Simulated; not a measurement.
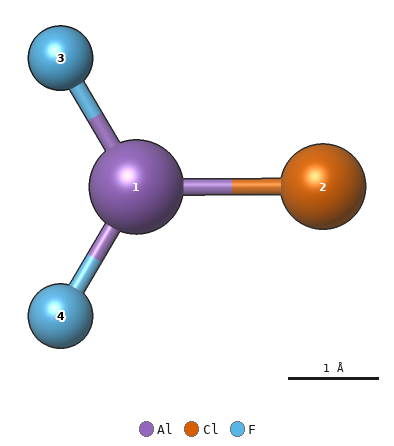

*The input geometry (ball-and-stick view, seen on its broad side; atoms are numbered from 1 in the order of the input). Sticks mark near contacts.*

Bond lengths as drawn: Al–Cl 2.09 Å and Al–F 1.67 Å.

Molecular dynamics, with input and output: AlClF$_{2}$ (part 1 of 4)

System: AlClF$_{2}$.
Method: RKS PBE0-D4/cc-pVDZ.

It belongs to a series of runs on one base structure; here: dynamics from the start. Figures and captions count atoms from 1; the log counts them from 0 in places.

Log
```
Engine: dft, aarch64-unknown-linux-gnu
Functional definition: PBE0
  parameter a = 0.25
  parameter kappa = 0.804
  parameter beta = 0.06672455060314922
  exchange = (1 - a)*pbe_x(kappa = kappa, mu = beta*pi^2/3) + a*exact_x
  correlation = pbe_c(beta = beta)
684 factors; integrals over basis functions are off by at most 3.3e-4 eV
mean field evaluation 1: about -24543.0727 eV, gradient 4.7e1 eV
mean field evaluation 2: about -24537.0493 eV, gradient 7.9e1 eV
mean field evaluation 4: about -24546.6535 eV, gradient 1.4e0 eV
mean field evaluation 8: about -24546.6859 eV, gradient 7.6e-3 eV
mean field -24546.68593306 eV, -902.0740696986 hartree, gradient 4.9e-6 eV, S^2 0.000000; 0 other end points of the search recorded, 0 dependent functions left out
the calculation of the forces begins
reference -24546.68596294 eV, -902.0740707965 hartree; 24, 24 occupied and 40, 40 virtual orbitals, 684 factors
md step     0: t =     0.00 fs  T =  1125.0 K  F+E_penalty+E_count = -24546.75150939 eV  E_kin = 0.581670 eV  (25 SCF iters)
these checks for a lower state are left out or cut short: starts, cluster_reference, orbital_swaps, neighbouring_geometries, increment
684 factors; integrals over basis functions are off by at most 3.4e-4 eV
mean field evaluation 16: about -24546.6006 eV, gradient 2.7e-2 eV
mean field -24546.62950840 eV, -902.0719961305 hartree, gradient 1.9e-5 eV, S^2 0.000000; 0 other end points of the search recorded, 0 dependent functions left out
the calculation of the forces begins
reference -24546.62953829 eV, -902.0719972291 hartree; 24, 24 occupied and 40, 40 virtual orbitals, 684 factors
md step     1: t =     2.00 fs  T =  1082.8 K  F+E_penalty+E_count = -24546.69539676 eV  E_kin = 0.559849 eV  (29 SCF iters)
[... from here on the SCF iterations and repeated set-up lines of each step are left out, up to the last step ...]
md step     2: t =     4.00 fs  T =   843.9 K  F+E_penalty+E_count = -24546.53111380 eV  E_kin = 0.436317 eV  (29 SCF iters)
md step     3: t =     6.00 fs  T =   480.6 K  F+E_penalty+E_count = -24546.32971461 eV  E_kin = 0.248504 eV  (29 SCF iters)
md step     4: t =     8.00 fs  T =   271.0 K  F+E_penalty+E_count = -24546.24138826 eV  E_kin = 0.140131 eV  (30 SCF iters)
md step     5: t =    10.00 fs  T =   529.3 K  F+E_penalty+E_count = -24546.34529344 eV  E_kin = 0.273645 eV  (30 SCF iters)
md step     6: t =    12.00 fs  T =   724.3 K  F+E_penalty+E_count = -24546.51788407 eV  E_kin = 0.374513 eV  (29 SCF iters)
md step     7: t =    14.00 fs  T =  1115.1 K  F+E_penalty+E_count = -24546.64782787 eV  E_kin = 0.576557 eV  (29 SCF iters)
md step     8: t =    16.00 fs  T =  1045.5 K  F+E_penalty+E_count = -24546.68520572 eV  E_kin = 0.540550 eV  (29 SCF iters)
md step     9: t =    18.00 fs  T =  1115.4 K  F+E_penalty+E_count = -24546.64079975 eV  E_kin = 0.576699 eV  (29 SCF iters)
md step    10: t =    20.00 fs  T =  1040.2 K  F+E_penalty+E_count = -24546.54035963 eV  E_kin = 0.537846 eV  (29 SCF iters)
md step    11: t =    22.00 fs  T =   541.1 K  F+E_penalty+E_count = -24546.43675862 eV  E_kin = 0.279773 eV  (29 SCF iters)
md step    12: t =    24.00 fs  T =   400.0 K  F+E_penalty+E_count = -24546.36989936 eV  E_kin = 0.206809 eV  (31 SCF iters)
md step    13: t =    26.00 fs  T =   389.5 K  F+E_penalty+E_count = -24546.34601046 eV  E_kin = 0.201399 eV  (31 SCF iters)
md step    14: t =    28.00 fs  T =   487.3 K  F+E_penalty+E_count = -24546.36507966 eV  E_kin = 0.251950 eV  (30 SCF iters)
md step    15: t =    30.00 fs  T =   599.2 K  F+E_penalty+E_count = -24546.41748731 eV  E_kin = 0.309819 eV  (29 SCF iters)
md step    16: t =    32.00 fs  T =   799.8 K  F+E_penalty+E_count = -24546.49032671 eV  E_kin = 0.413541 eV  (29 SCF iters)
md step    17: t =    34.00 fs  T =  1069.4 K  F+E_penalty+E_count = -24546.57313326 eV  E_kin = 0.552930 eV  (25 SCF iters)
md step    18: t =    36.00 fs  T =  1088.5 K  F+E_penalty+E_count = -24546.63616718 eV  E_kin = 0.562813 eV  (30 SCF iters)
md step    19: t =    38.00 fs  T =   901.8 K  F+E_penalty+E_count = -24546.64602621 eV  E_kin = 0.466285 eV  (30 SCF iters)
md step    20: t =    40.00 fs  T =   798.5 K  F+E_penalty+E_count = -24546.62319163 eV  E_kin = 0.412866 eV  (30 SCF iters)
md step    21: t =    42.00 fs  T =   933.3 K  F+E_penalty+E_count = -24546.58062687 eV  E_kin = 0.482564 eV  (30 SCF iters)
md step    22: t =    44.00 fs  T =   955.0 K  F+E_penalty+E_count = -24546.51443136 eV  E_kin = 0.493781 eV  (28 SCF iters)
md step    23: t =    46.00 fs  T =  1061.9 K  F+E_penalty+E_count = -24546.48386843 eV  E_kin = 0.549042 eV  (30 SCF iters)
md step    24: t =    48.00 fs  T =   814.8 K  F+E_penalty+E_count = -24546.50184942 eV  E_kin = 0.421304 eV  (30 SCF iters)
md step    25: t =    50.00 fs  T =   985.6 K  F+E_penalty+E_count = -24546.55380784 eV  E_kin = 0.509607 eV  (29 SCF iters)
md step    26: t =    52.00 fs  T =   969.6 K  F+E_penalty+E_count = -24546.61906098 eV  E_kin = 0.501308 eV  (29 SCF iters)
md step    27: t =    54.00 fs  T =   964.5 K  F+E_penalty+E_count = -24546.65646563 eV  E_kin = 0.498666 eV  (29 SCF iters)
md step    28: t =    56.00 fs  T =  1135.2 K  F+E_penalty+E_count = -24546.66932844 eV  E_kin = 0.586966 eV  (30 SCF iters)
md step    29: t =    58.00 fs  T =  1245.1 K  F+E_penalty+E_count = -24546.65847106 eV  E_kin = 0.643746 eV  (30 SCF iters)
md step    30: t =    60.00 fs  T =  1141.2 K  F+E_penalty+E_count = -24546.63049590 eV  E_kin = 0.590060 eV  (30 SCF iters)
md step    31: t =    62.00 fs  T =  1097.1 K  F+E_penalty+E_count = -24546.59636748 eV  E_kin = 0.567248 eV  (30 SCF iters)
md step    32: t =    64.00 fs  T =  1433.4 K  F+E_penalty+E_count = -24546.53710754 eV  E_kin = 0.741141 eV  (29 SCF iters)
md step    33: t =    66.00 fs  T =  1395.8 K  F+E_penalty+E_count = -24546.45692200 eV  E_kin = 0.721659 eV  (30 SCF iters)
md step    34: t =    68.00 fs  T =  1534.8 K  F+E_penalty+E_count = -24546.38303038 eV  E_kin = 0.793558 eV  (25 SCF iters)
md step    35: t =    70.00 fs  T =  1519.4 K  F+E_penalty+E_count = -24546.33003559 eV  E_kin = 0.785577 eV  (30 SCF iters)
md step    36: t =    72.00 fs  T =  1780.4 K  F+E_penalty+E_count = -24546.30625632 eV  E_kin = 0.920525 eV  (30 SCF iters)
md step    37: t =    74.00 fs  T =  2091.7 K  F+E_penalty+E_count = -24546.31978556 eV  E_kin = 1.081485 eV  (29 SCF iters)
md step    38: t =    76.00 fs  T =  2487.1 K  F+E_penalty+E_count = -24546.37255306 eV  E_kin = 1.285944 eV  (30 SCF iters)
md step    39: t =    78.00 fs  T =  2391.8 K  F+E_penalty+E_count = -24546.42602280 eV  E_kin = 1.236667 eV  (30 SCF iters)
md step    40: t =    80.00 fs  T =  2168.0 K  F+E_penalty+E_count = -24546.45608786 eV  E_kin = 1.120920 eV  (29 SCF iters)
md step    41: t =    82.00 fs  T =  2406.2 K  F+E_penalty+E_count = -24546.44604379 eV  E_kin = 1.244085 eV  (29 SCF iters)
md step    42: t =    84.00 fs  T =  2249.8 K  F+E_penalty+E_count = -24546.40784858 eV  E_kin = 1.163248 eV  (30 SCF iters)
md step    43: t =    86.00 fs  T =  2304.3 K  F+E_penalty+E_count = -24546.36442788 eV  E_kin = 1.191407 eV  (30 SCF iters)
md step    44: t =    88.00 fs  T =  2114.6 K  F+E_penalty+E_count = -24546.34097616 eV  E_kin = 1.093333 eV  (30 SCF iters)
md step    45: t =    90.00 fs  T =  2088.8 K  F+E_penalty+E_count = -24546.32776577 eV  E_kin = 1.080006 eV  (29 SCF iters)
md step    46: t =    92.00 fs  T =  1827.2 K  F+E_penalty+E_count = -24546.29354338 eV  E_kin = 0.944714 eV  (29 SCF iters)
md step    47: t =    94.00 fs  T =  2297.4 K  F+E_penalty+E_count = -24546.26306566 eV  E_kin = 1.187856 eV  (29 SCF iters)
md step    48: t =    96.00 fs  T =  2433.6 K  F+E_penalty+E_count = -24546.26515089 eV  E_kin = 1.258288 eV  (29 SCF iters)
md step    49: t =    98.00 fs  T =  2679.8 K  F+E_penalty+E_count = -24546.32650074 eV  E_kin = 1.385589 eV  (30 SCF iters)
md step    50: t =   100.00 fs  T =  3095.8 K  F+E_penalty+E_count = -24546.42678724 eV  E_kin = 1.600637 eV  (30 SCF iters)
md step    51: t =   102.00 fs  T =  2941.3 K  F+E_penalty+E_count = -24546.47475841 eV  E_kin = 1.520754 eV  (25 SCF iters)
md step    52: t =   104.00 fs  T =  2834.3 K  F+E_penalty+E_count = -24546.45537141 eV  E_kin = 1.465460 eV  (29 SCF iters)
md step    53: t =   106.00 fs  T =  2697.7 K  F+E_penalty+E_count = -24546.40415430 eV  E_kin = 1.394799 eV  (30 SCF iters)
md step    54: t =   108.00 fs  T =  2739.7 K  F+E_penalty+E_count = -24546.34084433 eV  E_kin = 1.416554 eV  (29 SCF iters)
md step    55: t =   110.00 fs  T =  2304.6 K  F+E_penalty+E_count = -24546.28207959 eV  E_kin = 1.191563 eV  (29 SCF iters)
md step    56: t =   112.00 fs  T =  2213.4 K  F+E_penalty+E_count = -24546.22704076 eV  E_kin = 1.144424 eV  (29 SCF iters)
md step    57: t =   114.00 fs  T =  1900.1 K  F+E_penalty+E_count = -24546.19927894 eV  E_kin = 0.982427 eV  (30 SCF iters)
md step    58: t =   116.00 fs  T =  1786.7 K  F+E_penalty+E_count = -24546.21035624 eV  E_kin = 0.923784 eV  (30 SCF iters)
md step    59: t =   118.00 fs  T =  1680.9 K  F+E_penalty+E_count = -24546.24645427 eV  E_kin = 0.869074 eV  (31 SCF iters)
md step    60: t =   120.00 fs  T =  1565.7 K  F+E_penalty+E_count = -24546.30842389 eV  E_kin = 0.809519 eV  (30 SCF iters)
md step    61: t =   122.00 fs  T =  1632.9 K  F+E_penalty+E_count = -24546.38203117 eV  E_kin = 0.844285 eV  (30 SCF iters)
md step    62: t =   124.00 fs  T =  1626.2 K  F+E_penalty+E_count = -24546.45300311 eV  E_kin = 0.840826 eV  (29 SCF iters)
md step    63: t =   126.00 fs  T =  1571.4 K  F+E_penalty+E_count = -24546.50337027 eV  E_kin = 0.812481 eV  (29 SCF iters)
md step    64: t =   128.00 fs  T =  1598.2 K  F+E_penalty+E_count = -24546.51512972 eV  E_kin = 0.826353 eV  (29 SCF iters)
md step    65: t =   130.00 fs  T =  1802.0 K  F+E_penalty+E_count = -24546.47876728 eV  E_kin = 0.931686 eV  (29 SCF iters)
md step    66: t =   132.00 fs  T =  1526.2 K  F+E_penalty+E_count = -24546.41239429 eV  E_kin = 0.789119 eV  (29 SCF iters)
md step    67: t =   134.00 fs  T =  1638.3 K  F+E_penalty+E_count = -24546.38525684 eV  E_kin = 0.847060 eV  (30 SCF iters)
md step    68: t =   136.00 fs  T =  1763.2 K  F+E_penalty+E_count = -24546.40542203 eV  E_kin = 0.911667 eV  (25 SCF iters)
md step    69: t =   138.00 fs  T =  1710.3 K  F+E_penalty+E_count = -24546.45193308 eV  E_kin = 0.884276 eV  (30 SCF iters)
md step    70: t =   140.00 fs  T =  1949.2 K  F+E_penalty+E_count = -24546.51107216 eV  E_kin = 1.007796 eV  (29 SCF iters)
md step    71: t =   142.00 fs  T =  2029.3 K  F+E_penalty+E_count = -24546.54462264 eV  E_kin = 1.049254 eV  (29 SCF iters)
md step    72: t =   144.00 fs  T =  2140.1 K  F+E_penalty+E_count = -24546.52986432 eV  E_kin = 1.106512 eV  (29 SCF iters)
md step    73: t =   146.00 fs  T =  1970.6 K  F+E_penalty+E_count = -24546.46669235 eV  E_kin = 1.018901 eV  (30 SCF iters)
md step    74: t =   148.00 fs  T =  1703.5 K  F+E_penalty+E_count = -24546.37683672 eV  E_kin = 0.880784 eV  (30 SCF iters)
md step    75: t =   150.00 fs  T =  1518.7 K  F+E_penalty+E_count = -24546.28661708 eV  E_kin = 0.785252 eV  (30 SCF iters)
md step    76: t =   152.00 fs  T =  1453.7 K  F+E_penalty+E_count = -24546.22598878 eV  E_kin = 0.751622 eV  (30 SCF iters)
md step    77: t =   154.00 fs  T =  1200.4 K  F+E_penalty+E_count = -24546.22939755 eV  E_kin = 0.620670 eV  (30 SCF iters)
md step    78: t =   156.00 fs  T =  1266.9 K  F+E_penalty+E_count = -24546.27666445 eV  E_kin = 0.655052 eV  (30 SCF iters)
md step    79: t =   158.00 fs  T =  1388.5 K  F+E_penalty+E_count = -24546.32674315 eV  E_kin = 0.717896 eV  (30 SCF iters)
md step    80: t =   160.00 fs  T =  1469.4 K  F+E_penalty+E_count = -24546.35816784 eV  E_kin = 0.759745 eV  (29 SCF iters)
md step    81: t =   162.00 fs  T =  1776.6 K  F+E_penalty+E_count = -24546.37236801 eV  E_kin = 0.918573 eV  (30 SCF iters)
md step    82: t =   164.00 fs  T =  1699.0 K  F+E_penalty+E_count = -24546.36448353 eV  E_kin = 0.878453 eV  (30 SCF iters)
md step    83: t =   166.00 fs  T =  1476.8 K  F+E_penalty+E_count = -24546.34536785 eV  E_kin = 0.763547 eV  (30 SCF iters)
md step    84: t =   168.00 fs  T =  1494.7 K  F+E_penalty+E_count = -24546.32818489 eV  E_kin = 0.772820 eV  (30 SCF iters)
md step    85: t =   170.00 fs  T =  1437.3 K  F+E_penalty+E_count = -24546.32282843 eV  E_kin = 0.743123 eV  (25 SCF iters)
md step    86: t =   172.00 fs  T =  1684.2 K  F+E_penalty+E_count = -24546.33151856 eV  E_kin = 0.870803 eV  (29 SCF iters)
md step    87: t =   174.00 fs  T =  1869.6 K  F+E_penalty+E_count = -24546.35489453 eV  E_kin = 0.966642 eV  (29 SCF iters)
md step    88: t =   176.00 fs  T =  1906.1 K  F+E_penalty+E_count = -24546.38378924 eV  E_kin = 0.985507 eV  (29 SCF iters)
md step    89: t =   178.00 fs  T =  1691.1 K  F+E_penalty+E_count = -24546.38052090 eV  E_kin = 0.874364 eV  (29 SCF iters)
md step    90: t =   180.00 fs  T =  1440.1 K  F+E_penalty+E_count = -24546.33776716 eV  E_kin = 0.744603 eV  (29 SCF iters)
md step    91: t =   182.00 fs  T =  1401.8 K  F+E_penalty+E_count = -24546.27450503 eV  E_kin = 0.724781 eV  (29 SCF iters)
md step    92: t =   184.00 fs  T =  1137.3 K  F+E_penalty+E_count = -24546.24641523 eV  E_kin = 0.588012 eV  (30 SCF iters)
md step    93: t =   186.00 fs  T =  1619.7 K  F+E_penalty+E_count = -24546.29386267 eV  E_kin = 0.837447 eV  (30 SCF iters)
md step    94: t =   188.00 fs  T =  1944.9 K  F+E_penalty+E_count = -24546.38869411 eV  E_kin = 1.005613 eV  (29 SCF iters)
md step    95: t =   190.00 fs  T =  2193.1 K  F+E_penalty+E_count = -24546.47586164 eV  E_kin = 1.133933 eV  (29 SCF iters)
md step    96: t =   192.00 fs  T =  2582.5 K  F+E_penalty+E_count = -24546.50506522 eV  E_kin = 1.335264 eV  (29 SCF iters)
md step    97: t =   194.00 fs  T =  2562.6 K  F+E_penalty+E_count = -24546.45843914 eV  E_kin = 1.324975 eV  (29 SCF iters)
md step    98: t =   196.00 fs  T =  2557.9 K  F+E_penalty+E_count = -24546.36331997 eV  E_kin = 1.322552 eV  (28 SCF iters)
md step    99: t =   198.00 fs  T =  2263.0 K  F+E_penalty+E_count = -24546.24647285 eV  E_kin = 1.170043 eV  (29 SCF iters)
md step   100: t =   200.00 fs  T =  1948.6 K  F+E_penalty+E_count = -24546.12334887 eV  E_kin = 1.007521 eV  (29 SCF iters)
md step   101: t =   202.00 fs  T =  1782.5 K  F+E_penalty+E_count = -24546.03013611 eV  E_kin = 0.921616 eV  (29 SCF iters)
md step   102: t =   204.00 fs  T =  1528.5 K  F+E_penalty+E_count = -24546.00749293 eV  E_kin = 0.790319 eV  (29 SCF iters)
md step   103: t =   206.00 fs  T =  1496.5 K  F+E_penalty+E_count = -24546.07035977 eV  E_kin = 0.773770 eV  (25 SCF iters)
md step   104: t =   208.00 fs  T =  1506.3 K  F+E_penalty+E_count = -24546.20355049 eV  E_kin = 0.778792 eV  (30 SCF iters)
md step   105: t =   210.00 fs  T =  1446.2 K  F+E_penalty+E_count = -24546.34644211 eV  E_kin = 0.747745 eV  (30 SCF iters)
md step   106: t =   212.00 fs  T =  1616.7 K  F+E_penalty+E_count = -24546.45905737 eV  E_kin = 0.835903 eV  (28 SCF iters)
md step   107: t =   214.00 fs  T =  1724.5 K  F+E_penalty+E_count = -24546.51082959 eV  E_kin = 0.891622 eV  (29 SCF iters)
md step   108: t =   216.00 fs  T =  1638.8 K  F+E_penalty+E_count = -24546.46985778 eV  E_kin = 0.847325 eV  (29 SCF iters)
md step   109: t =   218.00 fs  T =  1483.7 K  F+E_penalty+E_count = -24546.35746115 eV  E_kin = 0.767118 eV  (29 SCF iters)
md step   110: t =   220.00 fs  T =  1225.3 K  F+E_penalty+E_count = -24546.24968252 eV  E_kin = 0.633518 eV  (29 SCF iters)
md step   111: t =   222.00 fs  T =  1212.5 K  F+E_penalty+E_count = -24546.22702626 eV  E_kin = 0.626909 eV  (29 SCF iters)
md step   112: t =   224.00 fs  T =  1690.6 K  F+E_penalty+E_count = -24546.30583865 eV  E_kin = 0.874125 eV  (30 SCF iters)
md step   113: t =   226.00 fs  T =  2144.2 K  F+E_penalty+E_count = -24546.43318799 eV  E_kin = 1.108626 eV  (30 SCF iters)
md step   114: t =   228.00 fs  T =  2367.4 K  F+E_penalty+E_count = -24546.52242038 eV  E_kin = 1.224019 eV  (29 SCF iters)
md step   115: t =   230.00 fs  T =  2461.7 K  F+E_penalty+E_count = -24546.52703539 eV  E_kin = 1.272785 eV  (29 SCF iters)
md step   116: t =   232.00 fs  T =  2052.2 K  F+E_penalty+E_count = -24546.45419646 eV  E_kin = 1.061064 eV  (29 SCF iters)
md step   117: t =   234.00 fs  T =  1775.3 K  F+E_penalty+E_count = -24546.34571910 eV  E_kin = 0.917891 eV  (29 SCF iters)
md step   118: t =   236.00 fs  T =  1380.1 K  F+E_penalty+E_count = -24546.23436721 eV  E_kin = 0.713545 eV  (30 SCF iters)
md step   119: t =   238.00 fs  T =  1191.7 K  F+E_penalty+E_count = -24546.13999037 eV  E_kin = 0.616154 eV  (31 SCF iters)
md step   120: t =   240.00 fs  T =  1180.3 K  F+E_penalty+E_count = -24546.07629087 eV  E_kin = 0.610253 eV  (25 SCF iters)
md step   121: t =   242.00 fs  T =  1498.1 K  F+E_penalty+E_count = -24546.02865897 eV  E_kin = 0.774588 eV  (30 SCF iters)
md step   122: t =   244.00 fs  T =  1463.2 K  F+E_penalty+E_count = -24545.98103857 eV  E_kin = 0.756514 eV  (29 SCF iters)
md step   123: t =   246.00 fs  T =  1320.8 K  F+E_penalty+E_count = -24545.94310899 eV  E_kin = 0.682907 eV  (29 SCF iters)
md step   124: t =   248.00 fs  T =  1578.1 K  F+E_penalty+E_count = -24545.91725028 eV  E_kin = 0.815953 eV  (29 SCF iters)
md step   125: t =   250.00 fs  T =  1477.8 K  F+E_penalty+E_count = -24545.90821420 eV  E_kin = 0.764078 eV  (29 SCF iters)
md step   126: t =   252.00 fs  T =  1605.1 K  F+E_penalty+E_count = -24545.93181439 eV  E_kin = 0.829892 eV  (29 SCF iters)
md step   127: t =   254.00 fs  T =  1564.5 K  F+E_penalty+E_count = -24545.98536354 eV  E_kin = 0.808928 eV  (30 SCF iters)
md step   128: t =   256.00 fs  T =  1521.3 K  F+E_penalty+E_count = -24546.05557497 eV  E_kin = 0.786596 eV  (30 SCF iters)
md step   129: t =   258.00 fs  T =  1500.2 K  F+E_penalty+E_count = -24546.11402513 eV  E_kin = 0.775673 eV  (30 SCF iters)
md step   130: t =   260.00 fs  T =  1604.0 K  F+E_penalty+E_count = -24546.17588885 eV  E_kin = 0.829351 eV  (31 SCF iters)
md step   131: t =   262.00 fs  T =  1746.4 K  F+E_penalty+E_count = -24546.26922735 eV  E_kin = 0.902947 eV  (30 SCF iters)
md step   132: t =   264.00 fs  T =  1989.3 K  F+E_penalty+E_count = -24546.37586954 eV  E_kin = 1.028564 eV  (29 SCF iters)
md step   133: t =   266.00 fs  T =  1819.9 K  F+E_penalty+E_count = -24546.46397354 eV  E_kin = 0.940965 eV  (29 SCF iters)
md step   134: t =   268.00 fs  T =  1760.8 K  F+E_penalty+E_count = -24546.48801521 eV  E_kin = 0.910392 eV  (29 SCF iters)
md step   135: t =   270.00 fs  T =  1700.2 K  F+E_penalty+E_count = -24546.41424836 eV  E_kin = 0.879065 eV  (29 SCF iters)
md step   136: t =   272.00 fs  T =  1214.5 K  F+E_penalty+E_count = -24546.27414572 eV  E_kin = 0.627965 eV  (29 SCF iters)
md step   137: t =   274.00 fs  T =  1244.6 K  F+E_penalty+E_count = -24546.15318870 eV  E_kin = 0.643483 eV  (25 SCF iters)
md step   138: t =   276.00 fs  T =  1088.7 K  F+E_penalty+E_count = -24546.11785324 eV  E_kin = 0.562922 eV  (29 SCF iters)
md step   139: t =   278.00 fs  T =  1189.5 K  F+E_penalty+E_count = -24546.18636699 eV  E_kin = 0.615036 eV  (30 SCF iters)
md step   140: t =   280.00 fs  T =  1444.5 K  F+E_penalty+E_count = -24546.31815356 eV  E_kin = 0.746843 eV  (29 SCF iters)
md step   141: t =   282.00 fs  T =  1438.3 K  F+E_penalty+E_count = -24546.41118560 eV  E_kin = 0.743682 eV  (29 SCF iters)
md step   142: t =   284.00 fs  T =  1607.9 K  F+E_penalty+E_count = -24546.42767191 eV  E_kin = 0.831326 eV  (29 SCF iters)
md step   143: t =   286.00 fs  T =  1685.4 K  F+E_penalty+E_count = -24546.37850960 eV  E_kin = 0.871443 eV  (29 SCF iters)
md step   144: t =   288.00 fs  T =  1528.3 K  F+E_penalty+E_count = -24546.29429785 eV  E_kin = 0.790188 eV  (29 SCF iters)
md step   145: t =   290.00 fs  T =  1203.2 K  F+E_penalty+E_count = -24546.21496366 eV  E_kin = 0.622123 eV  (30 SCF iters)
md step   146: t =   292.00 fs  T =  1090.3 K  F+E_penalty+E_count = -24546.16531053 eV  E_kin = 0.563742 eV  (29 SCF iters)
md step   147: t =   294.00 fs  T =   878.6 K  F+E_penalty+E_count = -24546.16444657 eV  E_kin = 0.454260 eV  (31 SCF iters)
md step   148: t =   296.00 fs  T =   934.9 K  F+E_penalty+E_count = -24546.21706531 eV  E_kin = 0.483376 eV  (31 SCF iters)
md step   149: t =   298.00 fs  T =  1168.3 K  F+E_penalty+E_count = -24546.31263790 eV  E_kin = 0.604037 eV  (31 SCF iters)
these checks for a lower state are left out or cut short: starts, cluster_reference, orbital_swaps, neighbouring_geometries, increment
684 factors; integrals over basis functions are off by at most 3.5e-4 eV
mean field evaluation 1184: about -24546.3595 eV, gradient 2.5e-5 eV
mean field -24546.35952996 eV, -902.0620746059 hartree, gradient 2.5e-5 eV, S^2 0.000000; 0 other end points of the search recorded, 0 dependent functions left out
the calculation of the forces begins
reference -24546.35956000 eV, -902.0620757098 hartree; 24, 24 occupied and 40, 40 virtual orbitals, 684 factors
684 factors; integrals over basis functions are off by at most 3.5e-4 eV
mean field -24546.35952996 eV, -902.0620746059 hartree, gradient 2.5e-5 eV, S^2 0.000000; 1 other end points of the search recorded, 0 dependent functions left out
the calculation of the forces begins
reference -24546.35956000 eV, -902.0620757098 hartree; 24, 24 occupied and 40, 40 virtual orbitals, 684 factors
md step   150: t =   300.00 fs  T =  1386.6 K  F+E_penalty+E_count = -24546.42554295 eV  E_kin = 0.716944 eV  (25 SCF iters)
```

Timing: the PBE0-D4/cc-pVDZ dynamics run behind this (4 atoms in its input) took 5.6 min on one thread of Arm Neoverse V1, with a peak memory of 0.12 GiB. Launch command: `dft run input.yaml --threads 1 --pin off --max-ram 2048MiB --backend cpu --events-out ev --progress --plain --runs-dir out`. The host was shared, so the time is rough. The program was a development build.
